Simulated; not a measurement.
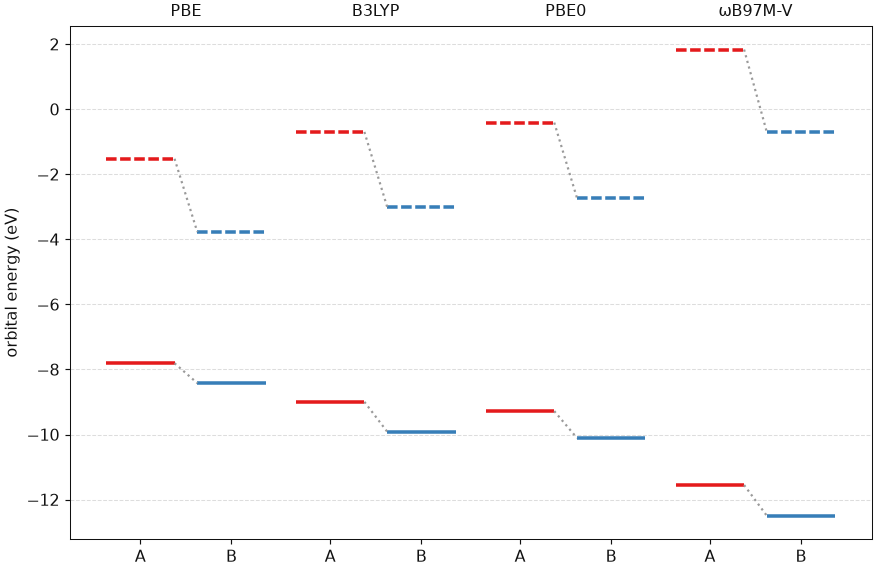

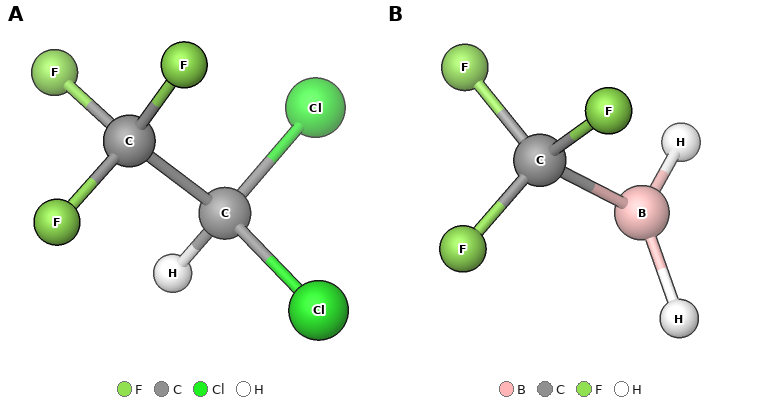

One change: A, C₂HCl₂F₃ (SMILES FC(F)(F)C(Cl)Cl), becomes B, CH₂BF₃ (SMILES BC(F)(F)F). CHCl₂ (bound through C) on C is replaced by BH₂. HOMO (solid) and LUMO (dashed) computed in def2-TZVPP at PBE0-D4/def2-TZVP geometries, both minima by their frequencies, gas phase. Empty levels above zero depend strongly on the basis.

**What does the change do to HOMO and LUMO?**

PBE: the HOMO falls by 0.61 eV, the LUMO falls by 2.25 eV, and the separation goes from 6.29 to 4.65 eV. B3LYP: the HOMO falls by 0.92 eV, the LUMO falls by 2.31 eV, and the separation goes from 8.30 to 6.91 eV. PBE0: the HOMO falls by 0.83 eV, the LUMO falls by 2.32 eV, and the separation goes from 8.87 to 7.37 eV. ωB97M-V: the HOMO falls by 0.95 eV, the LUMO falls by 2.54 eV, and the separation goes from 13.39 to 11.79 eV.

**Do the functionals agree on the effect?**

They agree on the direction for both levels; the HOMO shift lies between −0.95 and −0.61 eV and the LUMO shift between −2.54 and −2.25 eV, while the separations themselves differ by up to 7.1 eV between functionals.
